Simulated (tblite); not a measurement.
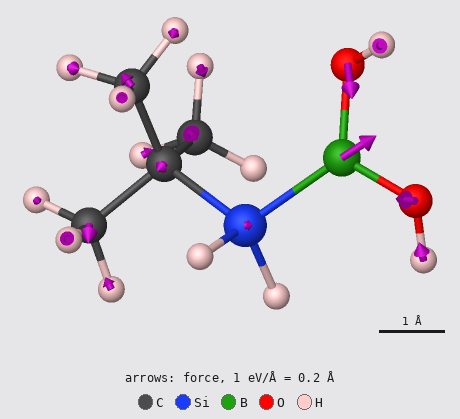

Starting geometry of C4H13BO2Si with the computed forces as purple arrows. Style: ball-and-stick. Shown at a tilt.

These are results of GFN2-xTB geometry optimisation, gas phase (tblite 0.8.0), not measurements. 

Is this structure relaxed? If not, where do the atoms go?

It isn't relaxed: the largest force vector, on an O atom, is 3.48 eV/Å. The final displacements have little in common with the starting forces (cosine between the two patterns 0.27). An H atom moves most after the best rigid fit: 0.93 Å. By element the largest moves are H 0.93 Å, O 0.40 Å, C 0.14 Å, Si 0.13 Å, B 0.11 Å. Near-neighbour distances that change, for instance: B–O 1.460 → 1.350 Å, B–O 1.474 → 1.365 Å, B–Si 1.921 → 1.977 Å, C–Si 1.872 → 1.921 Å. Bond angles that change, for instance: H–Si–H 112.0° → 102.6°, B–O–H 105.8° → 114.8°, C–C–Si 104.3° → 110.9°. Among other motions, groups turn about C–C by about 45°, B–O by about 30°, B–O by about 30°. After 134 geometry steps the energy has fallen by 126.8 kJ/mol. Cost: 1.1 s on 1 thread of Arm Neoverse V1, with other jobs on the host.
